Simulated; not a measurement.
Two G0W0 runs on C3N4 (graphitic carbon nitride, triazine, flat).

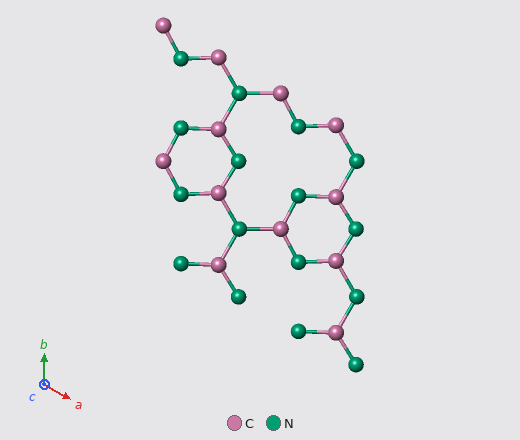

The structure (carbon pink, nitrogen teal). 2×2×1 cells are drawn.

The cell holds 7 atoms: 3 C and 4 N. Cell: a = 4.782 Å, b = 4.782 Å, c = 23.200 Å, α = 90.0°, β = 90.0°, γ = 120.0°. Vacuum lies along c.

```xyz
7
Lattice="4.7817 0.0000 0.0000 -2.3908 4.1410 0.0000 0.0000 0.0000 23.2000" Properties=species:S:1:pos:R:3
C    -1.1242    3.4920   11.6000
C     2.3908    1.2981   11.6000
C     1.1242    3.4920   11.6000
N     1.2203    0.6758   11.6000
N     0.0000    2.7894   11.6000
N     3.5614    0.6758   11.6000
N     2.3908    2.7607   11.6000
```

The structure was relaxed with PBE. The runs that relaxed it are not among those shown.

The first (start PBE, 3×3×1 mesh, 546 empty bands, screening to 65 eV, PAW set soft_1 files; 4 threads of Arm Neoverse V1, shared host) gave, on its mesh: starting gap 1.64 eV, G0W0 gap 4.21 eV, mean of 1 + 4πα/V (set by the cell height) 1.45, 1.8 min.

Q: The second changes empty bands from 546 to 1004 and screening cutoff (eV) from 65.0 to 97.5. What does it give?

It gave: starting gap 1.64 eV, G0W0 gap 4.18 eV, mean of 1 + 4πα/V (set by the cell height) 1.45, 6.2 min. The G0W0 gap moves by −0.03 eV, +0.00 eV from the start and −0.03 eV from the correction. Σc changes by −0.23 eV at the valence top and −0.26 eV at the conduction bottom, and Σx − Vxc between them by −0.0001 eV.

Limits: not at the basis limit; coarse mesh for a sheet.

[Paths, hosts, dates, memory and timing lines, banners, echoed tables and standing remarks are left out of the program output.]

[Logs are printed without paths, hosts, clocks, repeated set-up lines and the standing remarks that a program may print on its own settings, such as how far it seeks lower states.]

[Runs of the session that timed out or met a known fault of the program may be left out.]

[Cells called generated may have been cut or substituted from an entry of the Crystallography Open Database or the Materials Project.]

[Hosts, paths, dates, database ids (printed as entryN), source tags and the programs' standing remarks are cut or masked in the printed files.]
